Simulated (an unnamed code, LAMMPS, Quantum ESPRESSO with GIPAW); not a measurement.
# From local structure to NMR parameters in Al8Ba3Ca3O18

The model is an aluminate glass of 32 atoms, Al8Ba3Ca3O18, relaxed by DFT.

```
Al Ba Ca O
1.0
     7.53229    0.06411    0.13010
     0.06411    8.25823    0.33246
     0.13010    0.33246    7.65423
Al Ba Ca O
8 3 3 18
Direct
  0.17783 0.69367 0.79949
  0.51779 0.87938 0.51625
  0.54675 0.23812 0.69948
  0.66923 0.62301 0.22549
  0.91383 0.88761 0.07185
  0.37594 0.36865 0.05976
  0.82016 0.55843 0.57436
  0.27130 0.19335 0.41971
  0.80550 0.22012 0.31630
  0.05062 0.25645 0.82770
  0.20647 0.61696 0.34475
  0.93244 0.91074 0.59191
  0.52325 0.97977 0.08442
  0.56775 0.62019 0.84406
  0.35178 0.78260 0.66630
  0.43197 0.21573 0.91493
  0.70096 0.73865 0.60537
  0.06799 0.85619 0.89504
  0.21305 0.30656 0.21842
  0.42586 0.04240 0.35777
  0.06619 0.14841 0.53311
  0.03025 0.60002 0.65987
  0.73095 0.75215 0.03559
  0.56762 0.45789 0.13225
  0.71618 0.39517 0.70505
  0.27575 0.54047 0.94004
  0.98064 0.86297 0.29074
  0.38192 0.32008 0.55689
  0.64099 0.05267 0.62399
  0.83849 0.52530 0.35213
  0.51370 0.75250 0.32044
  0.81022 0.08142 0.03405
```

Atoms are numbered through the whole cell, in this order.

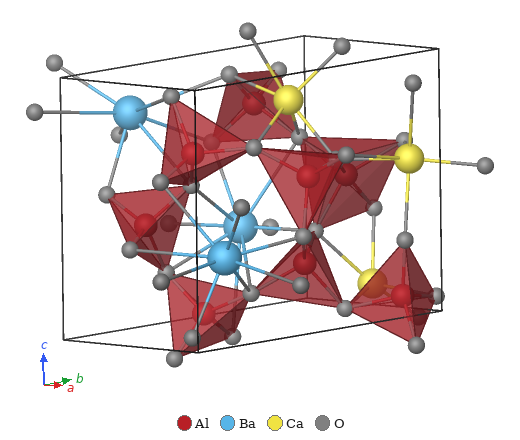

The relaxed model (aluminium red, barium blue, calcium yellow, oxygen grey). Some periodic images of atoms are drawn too.

| atom | surroundings | further | mean bond (Å) | bridge angle (°) |
| --- | --- | --- | --- | --- |
| Ba9 | Ba[8] | - | 2.907 | - |
| Ba10 | Ba[9] | - | 3.009 | - |
| Ba11 | Ba[8] | - | 2.895 | - |
| O15 | bridging Al-O-Al | near 1 Ba, 1 Ca | 1.791 | 175 |
| O16 | bridging Al-O-Al | near 1 Ba, 1 Ca | 1.810 | 129 |
| O17 | bridging Al-O-Al | near 2 Ca | 1.826 | 144 |
| O18 | bridging Al-O-Al | near 1 Ba, 1 Ca | 1.775 | 139 |
| O19 | bridging Al-O-Al | near 3 Ba | 1.775 | 121 |
| O20 | bridging Al-O-Al | near 1 Ba, 1 Ca | 1.826 | 123 |
| O21 | non-bridging Al-O | near 2 Ba, 1 Ca | 1.776 | - |
| O22 | bridging Al-O-Al | near 2 Ba, 1 Ca | 1.790 | 155 |
| O23 | bridging Al-O-Al | near 2 Ca | 1.809 | 113 |
| O24 | bridging Al-O-Al | near 1 Ba, 1 Ca | 1.774 | 149 |
| O25 | bridging Al-O-Al | near 1 Ba, 1 Ca | 1.813 | 142 |
| O26 | bridging Al-O-Al | near 2 Ba, 1 Ca | 1.778 | 173 |
| O27 | non-bridging Al-O | near 2 Ba, 1 Ca | 1.762 | - |
| O28 | bridging Al-O-Al | near 2 Ba | 1.776 | 120 |
| O29 | bridging Al-O-Al | near 1 Ba, 1 Ca | 1.891 | 128 |
| O30 | bridging Al-O-Al | near 2 Ba | 1.760 | 114 |
| O31 | bridging Al-O-Al | near 1 Ba, 1 Ca | 1.828 | 133 |
| O32 | non-bridging Al-O | near 2 Ba, 1 Ca | 1.776 | - |

Q: Estimate the NMR parameters of these atoms (PBE; GIPAW shieldings, PAW field gradients).

σ_iso holds no macroscopic shape term. C_Q is for 137Ba and 17O.

| atom | σ_iso (ppm) | span (ppm) | C_Q (MHz) | η_Q |
| --- | --- | --- | --- | --- |
| Ba9 | 4767 | 616 | 69.7 | 0.93 |
| Ba10 | 5017 | 371 | 44.6 | 0.93 |
| Ba11 | 4906 | 359 | 67.0 | 0.69 |
| O15 | 158.5 | 74.6 | -2.66 | 0.77 |
| O16 | 141.2 | 74.3 | -2.64 | 0.61 |
| O17 | 63.3 | 145.6 | -2.94 | 0.23 |
| O18 | 180.5 | 58.0 | -2.16 | 0.91 |
| O19 | 158.9 | 37.3 | 1.56 | 0.99 |
| O20 | 85.0 | 121.4 | 2.85 | 0.16 |
| O21 | -54.8 | 197.0 | -1.64 | 0.60 |
| O22 | 141.0 | 90.8 | -2.74 | 0.52 |
| O23 | 115.4 | 146.5 | 1.76 | 0.39 |
| O24 | 154.5 | 49.7 | -2.39 | 0.13 |
| O25 | 148.7 | 72.6 | -2.75 | 0.44 |
| O26 | 147.9 | 63.5 | -2.63 | 0.16 |
| O27 | 10.3 | 200.3 | -1.82 | 0.63 |
| O28 | 175.7 | 37.7 | -1.80 | 0.61 |
| O29 | 109.1 | 96.0 | 2.94 | 0.96 |
| O30 | 132.5 | 79.8 | 2.35 | 0.86 |
| O31 | 61.0 | 186.1 | -1.94 | 0.42 |
| O32 | -69.5 | 302.2 | 1.40 | 0.22 |

Non-bridging oxygens have smaller couplings than bridging ones (mean P_Q 1.7 against 2.5 MHz), as their bonds to the modifiers are more ionic. The shares of structural units belong to this one small cell, cooled at 50 K/ps, and are not those of a real glass; strain and the lack of motion tend to raise C_Q of tetrahedral and modifier sites. Non-bridging oxygen on aluminium is rare in real glasses unless modifiers are in large excess, and a fast quench makes more of it. In tests on four oxide crystals this set-up gave field gradients 4 to 9 % above those of a second PAW code at oxygen, and 6 % below at Al in corundum. Spin-orbit coupling is missing, which matters for the heavy atoms and their light neighbours. Semilocal functionals place the empty d states of Ba and Ca too low, which deshields neighbouring O and F too much. The k mesh (2×2×2, shifted) is coarse and was not converged for this cell.

Figure made from data computed with the unnamed code and Quantum ESPRESSO with GIPAW.

Measured cost of this study's runs, whether or not they are used above (PBE, Ba3Ca3Al8O18, 32 atoms, k-mesh 2×2×2), on shared hosts:

| program | run | cutoff | hardware | wall time |
| --- | --- | --- | --- | --- |
| unnamed code | SCF and fields at the nuclei | 420 eV | 4 threads of Arm Neoverse V2 | 14 s |

Each time is that of one step. Some steps read the files of earlier runs, which need not all be listed here.

[Logs are printed without paths, hosts, clocks, repeated set-up lines and the standing remarks that a program may print on its own settings, such as how far it seeks lower states.]

[Hosts, paths, dates, database ids (printed as entryN), source tags and the programs' standing remarks are cut or masked in the printed files.]

[Where a shifted k mesh is named, it is that of the shielding runs; field gradients and relaxations by the unnamed code can have run on the unshifted mesh.]

[This study's Quantum ESPRESSO runs used a patched development version (8.0dev).]
